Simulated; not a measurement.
# Two runs on TaBiO

System: TaBiO (3 atoms in the cell).
Method of run 1: DFT PBE, scalar-relativistic, plane waves, PAW, no spin polarisation.

The structure was made by a generator, so it may or may not be a known phase. Text and figures count atoms from 1; the logs count them from 0 in places.

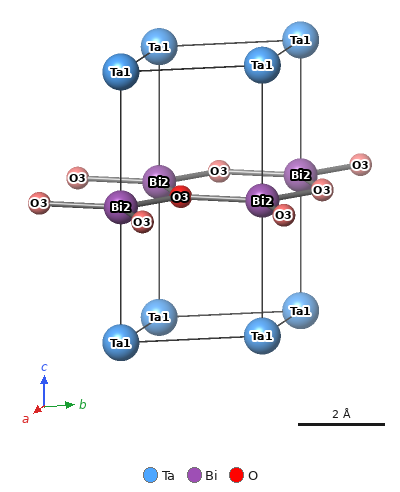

Figure 1. The structure (ball-and-stick view of the cell of the calculation, seen slightly off an axis; neighbours outside the cell are drawn fainter; atoms are numbered from 1 in the order of the input). An atom can appear more than once, as a periodic image.

### The input, run 1
```yaml
crystal:
  lattice:
    - [3.41440634, 0.0, 0.0]
    - [-1.70720317, 2.95696263, 0.0]
    - [0.0, 0.0, 6.42321311]
  atoms:
    - { symbol: Ta, position: [0.0, 0.0, 0.0] }
    - { symbol: Bi, position: [0.0, 0.0, 0.5] }
    - { symbol: O, position: [0.66666667, 0.33333333, 0.5] }
basis:
  ecutwfc: 420
kpoints:
  mp_grid: { grid: [6, 6, 4] }
hamiltonian:
  xc: pbe
scf:
  occupations: { method: gaussian, width: 0.1 }
  lower_state_search: "off"
output:
  forces: true
  stress: true
  eigenvalues: true
```

Launched with:
```bash
dft run input.yaml --threads 1 --pin off --max-ram 2560MiB --backend cpu --events-out ev --progress --plain --runs-dir out
```

Hardware: 1 thread of Arm Neoverse V1, 24 GiB of memory available, shared host.

### Output, shortened to warnings, some set-up lines, iterations and results (run 1)
```
Basis set: ecut = 420 eV, 1305 PW (Γ), exchange–correlation on 48×48×90 points (8 copies of the dense FFT grid, shifted against one another)
Symmetry: 12 space group operations
k-points: 21 of 144 (time reversal used)
Initial density: superposition of atomic densities (neutral atoms: chi_scale 0, normalization atom), corrected by the library's trained network
[...]
SCF iter   1: F=—  HF=-22889.410033 eV  |F-HF|=—  |Δ(HF+E_count)|=         —  Δρ=1.11e-2  dr2=1.58e-1  ethr=1.77e-3  ⟨swp⟩=5.7  Hψ=2135  notcnv=0
SCF iter   2: F=—  HF=-22889.391621 eV  |F-HF|=—  |Δ(HF+E_count)|=   1.84e-2  Δρ=4.57e-3  dr2=3.86e-2  ethr=4.64e-4  ⟨swp⟩=1.4  Hψ=619  notcnv=0
SCF iter   3: F=—  HF=-22889.386649 eV  |F-HF|=—  |Δ(HF+E_count)|=   4.97e-3  Δρ=1.40e-3  dr2=4.17e-3  ethr=1.13e-4  ⟨swp⟩=1.7  Hψ=471  notcnv=0
SCF iter   4: F=—  HF=-22889.386047 eV  |F-HF|=—  |Δ(HF+E_count)|=   6.02e-4  Δρ=4.41e-4  dr2=1.86e-4  ethr=1.23e-5  ⟨swp⟩=2.0  Hψ=517  notcnv=0
SCF iter   5: F=—  HF=-22889.386034 eV  |F-HF|=—  |Δ(HF+E_count)|=   1.30e-5  Δρ=1.04e-4  dr2=9.01e-6  ethr=5.46e-7  ⟨swp⟩=2.0  Hψ=573  notcnv=0
SCF iter   6: F=—  HF=-22889.386166 eV  |F-HF|=—  |Δ(HF+E_count)|=   1.32e-4  Δρ=2.60e-5  dr2=4.42e-7  ethr=2.65e-8  ⟨swp⟩=2.0  Hψ=585  notcnv=0
SCF iter   7: F=-22889.386166 eV  HF=-22889.386166 eV  |F-HF|=7.42e-9  |Δ(HF+E_count)|=   2.43e-7  Δρ=6.32e-6  dr2=2.18e-8  ethr=2.94e-10  ⟨swp⟩=6.8  Hψ=1990  notcnv=0
SCF 1 converged in 7 iterations: F = -22889.386166 eV  dr2 = 2.18e-8
SCF converged after 7 iterations
Free energy (F): -22889.386166 eV
Harris-Foulkes:  -22889.386166 eV  (|F-HF|=7.42e-9)
Internal energy: -22889.360570 eV  (E = F + TS)
E sigma→0 (E₀):  -22889.373368 eV
Entropy (-TS):   -0.025596 eV (-8.532 meV/atom)
Fermi energy:    11.524243 eV
--- Per-component energies (eV) ---
  E_band       = -289.052635
  E_kinetic    = 846.964714
  E_local      = -2957.711488  (includes V_loc(G=0)·N_el)
  E_nonlocal   = 628.010064
  E_hartree    = 1034.966359
  E_xc         = -441.172254
  E_vxc        = -439.491760  (∫ρ·V_xc dr)
  E_paw        = -19219.786755  (= ΣΔE_a)
  E_vpaw       = -436.757256  (= ΣTr[D̂ρ^β])
  E_aug_tail   = 0.002281  (compensation charges beyond the density's cutoff)
  E_ewald      = -2780.633491
  E_smearing   = -0.025596  (= −TS)
  E_closure    = -0.000000  (closes the sum)
  Σ components = -22889.386166   (vs F -22889.386166, Δ=0.00e0)
--- Forces (eV/Å), atoms counted from 1 ---
  atom   1  Ta     0.00000000    -0.00000000     0.00000000
  atom   2  Bi     0.00000000     0.00000000     0.00000000
  atom   3  O      0.00000000    -0.00000000     0.00000000
  max |Σ_I F_I| component: 1.11e-16 eV/Å
--- Stress (GPa, compression-positive) ---
       33.092108       0.000000       0.000000
        0.000000      33.092108       0.000000
        0.000000       0.000000      -7.896414
  P = ⅓ Tr σ = 19.4293 GPa (194.293 kbar)
```

For run 2 the input was changed thus:
```diff
-    - { symbol: Ta, position: [0.0, 0.0, 0.0] }
+    - { symbol: Ta, position: [0.0, 0.0, 0.0], spin: 1.0 }
+  populations: true
+magnetization:
+  spin_polarized: true
```

Predict how the results change.

With the same functional and potentials, run 2 lies 3.5 meV per atom lower. The pressure goes from 19.43 to 20.08 GPa. With spin allowed, the absolute moment of the cell comes to 1.19 μB. Exchange favours parallel spins in the open shell, so the polarised state lies below the unpolarised one. The SCF takes 45 iterations against 7. On the same kind of shared host run 2 took about 16 times as long. The two runs start from different initial densities, which also moves the count.

### Output, shortened to warnings, some set-up lines, iterations and results (run 2)
```
Basis set: ecut = 420 eV, 1305 PW (Γ), exchange–correlation on 48×48×90 points (8 copies of the dense FFT grid, shifted against one another)
Symmetry: 12 space group operations
k-points: 21 of 144 (time reversal used)
Initial density: superposition of atomic densities (chi_scale 0.1, normalization cell, long waves kept (reshape's long-wave potential 0.84 eV rms))
[...]
SCF iter   1: F=—  HF=-22905.842980 eV  |F-HF|=—  |Δ(HF+E_count)|=         —  Δρ=1.40e-1 (↑1.40e-1 ↓1.40e-1)  dr2=2.12e2  dr2_m=8.93e-2  M=0.946 μB ∫|m|=1.082 μB  β_m=1.00  …
SCF iter   2: F=—  HF=-22894.253443 eV  |F-HF|=—  |Δ(HF+E_count)|=    1.16e1  Δρ=5.65e-2 (↑5.29e-2 ↓5.65e-2)  dr2=2.37e1  dr2_m=8.12e-2  M=0.191 μB ∫|m|=0.279 μB  β_m=0.30  …
SCF iter   3: F=—  HF=-22891.846474 eV  |F-HF|=—  |Δ(HF+E_count)|=    2.41e0  Δρ=3.40e-2 (↑3.12e-2 ↓3.40e-2)  dr2=1.48e1  dr2_m=4.23e-2  M=0.167 μB ∫|m|=0.265 μB  β_m=0.30  …
SCF iter   4: F=—  HF=-22889.663310 eV  |F-HF|=—  |Δ(HF+E_count)|=    2.18e0  Δρ=2.00e-2 (↑2.00e-2 ↓1.47e-2)  dr2=8.30e-1  dr2_m=1.87e-2  M=0.378 μB ∫|m|=0.380 μB  β_m=0.30  …
SCF iter   5: F=—  HF=-22889.517510 eV  |F-HF|=—  |Δ(HF+E_count)|=   1.46e-1  Δρ=1.12e-2 (↑1.12e-2 ↓7.65e-3)  dr2=5.85e-1  dr2_m=8.66e-3  M=0.414 μB ∫|m|=0.428 μB  β_m=0.30  …
[... 36 lines ...]
SCF iter  42: F=—  HF=-22889.396718 eV  |F-HF|=—  |Δ(HF+E_count)|=   1.80e-7  Δρ=5.14e-6 (↑5.14e-6 ↓3.91e-6)  dr2=3.90e-8  dr2_m=2.42e-9  M=1.191 μB ∫|m|=1.194 μB  …
SCF iter  43: F=—  HF=-22889.396718 eV  |F-HF|=—  |Δ(HF+E_count)|=   2.15e-9  Δρ=1.33e-6 (↑9.81e-7 ↓1.33e-6)  dr2=3.29e-9  dr2_m=4.32e-10  M=1.191 μB ∫|m|=1.194 μB  …
SCF iter  44: F=-22889.396718 eV  HF=-22889.396718 eV  |F-HF|=1.53e-10  |Δ(HF+E_count)|=   1.65e-9  Δρ=3.59e-7 (↑2.40e-7 ↓3.59e-7)  dr2=2.06e-10  dr2_m=2.21e-11  M=1.191 μB …
SCF iter  45: F=-22889.396718 eV  HF=-22889.396718 eV  |F-HF|=1.38e-10  |Δ(HF+E_count)|=  3.64e-12  Δρ=3.59e-7 (↑2.41e-7 ↓3.59e-7)  dr2=2.06e-10  dr2_m=2.24e-11  M=1.191 μB …
SCF 1 converged in 45 iterations: F = -22889.396718 eV  dr2 = 2.06e-10
SCF converged after 45 iterations
Magnetization: 1.1908 μB (17.5954 up, 16.4046 down)
Absolute magnetization: 1.1940 μB (∫|ρ↑−ρ↓|, with the PAW one-centre terms)
Spin contamination: 0.0075 ħ² per cell (⟨S²⟩ above its minimum at these occupations)
Per-site moments (μB) at R_I (Å): [(0.72521479604017, 1.3247877039375), (0.003331234676816362, 0.8131647231513639), (0.02707839907294343, 0.8131647231513639)]
Free energy (F): -22889.396718 eV
Harris-Foulkes:  -22889.396718 eV  (|F-HF|=1.38e-10)
Internal energy: -22889.381170 eV  (E = F + TS)
E sigma→0 (E₀):  -22889.388944 eV
Entropy (-TS):   -0.015548 eV (-5.183 meV/atom)
Fermi energy:    11.499431 eV
--- Per-component energies (eV) ---
  E_band       = -288.636300
  E_kinetic    = 847.445161
  E_local      = -2958.370165  (includes V_loc(G=0)·N_el)
  E_nonlocal   = 627.934673
  E_hartree    = 1035.491167
  E_xc         = -441.430099
  E_vxc        = -439.851896  (∫ρ·V_xc dr)
  E_paw        = -19219.820696  (= ΣΔE_a)
  E_vpaw       = -436.778801  (= ΣTr[D̂ρ^β])
  E_aug_tail   = 0.002280  (compensation charges beyond the density's cutoff)
  E_ewald      = -2780.633491
  E_smearing   = -0.015548  (= −TS)
  E_closure    = -0.000000  (closes the sum)
  Σ components = -22889.396718   (vs F -22889.396718, Δ=0.00e0)
--- Forces (eV/Å), atoms counted from 1 ---
  atom   1  Ta    -0.00000000    -0.00000000     0.00000000
  atom   2  Bi     0.00000000     0.00000000     0.00000000
  atom   3  O     -0.00000000    -0.00000000     0.00000000
  max |Σ_I F_I| component: 3.15e-16 eV/Å
--- Stress (GPa, compression-positive) ---
       33.902648       0.000000       0.000000
        0.000000      33.902648       0.000000
        0.000000       0.000000      -7.568451
  P = ⅓ Tr σ = 20.0789 GPa (200.789 kbar)
--- Löwdin populations: 3 sites ---
  site symbol       q [e]    m [muB]
     0     Ta     12.8196     1.0566
     1     Bi     14.0709     0.0169
     2      O      6.8177     0.0258
  spilling = 0.008583 (of n_electrons = 34.000000)
```

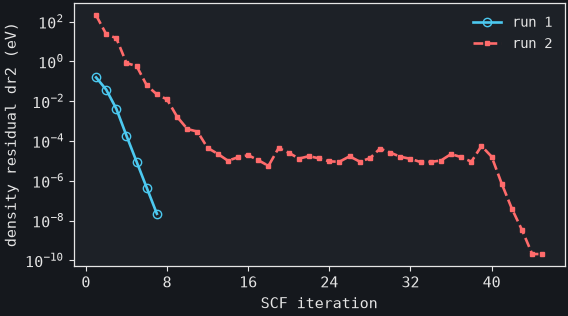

Figure 2. Convergence of the two runs: density residual dr2 against the SCF iteration. Run 1 takes 7 iterations in all, and run 2 takes 45.

### The two runs side by side

| quantity | run 1 | run 2 |
| --- | --- | --- |
| outcome | converged | converged |
| free energy per atom (eV) | −7629.7954 | −7629.7989 |
| energy per atom, smearing taken to zero (eV) | −7629.7911 | −7629.7963 |
| gap on the mesh (eV) | 0.00 | 0.00 |
| pressure (GPa) | 19.43 | 20.08 |
| largest force (eV/Å) | 0.000 | 0.000 |
| SCF iterations | 7 | 45 |
| irreducible k-points | 21 | 21 |
| plane waves at Γ | 1305 | 1305 |
| net moment of the cell (μB) | – | 1.19 |
| absolute moment of the cell (μB) | – | 1.19 |
| wall time (shared host) | 2.7 s | 43 s |

For both runs: Spin–orbit coupling is left out, which matters for Bi and Ta.
